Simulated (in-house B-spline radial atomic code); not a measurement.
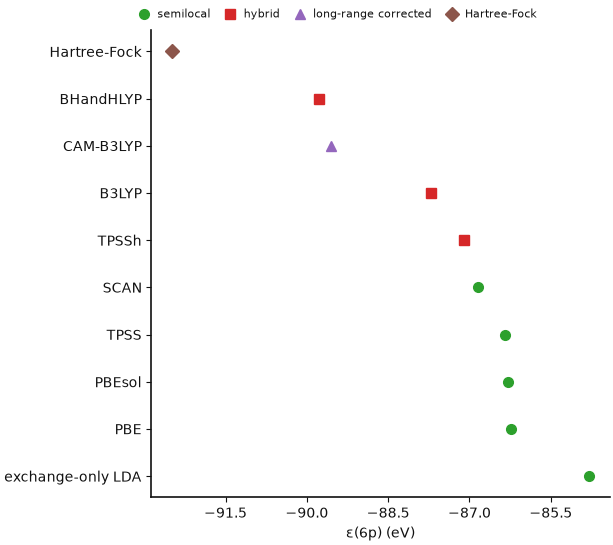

System: the uranium ion U⁶⁺, configuration [Rn]. All runs are scalar-relativistic, spin-polarised and spherical, computed with an in-house B-spline radial code (spin-free X2C). Hartree-Fock is the average over the configuration. The plot shows the eigenvalue (eV) of the 6p orbital by 10 methods.

**How much do the methods differ, and in which order?**

The deepest is Hartree-Fock (−92.48) and the shallowest exchange-only LDA (−84.80), a spread of 7.68 eV. In order (eV): Hartree-Fock (−92.48), BHandHLYP (−89.78), CAM-B3LYP (−89.55), B3LYP (−87.71), TPSSh (−87.10), SCAN (−86.84), TPSS (−86.35), PBEsol (−86.29), PBE (−86.23), exchange-only LDA (−84.80). On the whole, exact exchange removes self-interaction and deepens occupied levels.

Time and hardware: 10 timed runs behind this took 0.16 to 3.1 s of wall time each (median 0.32 s), on one thread (processor not recorded).
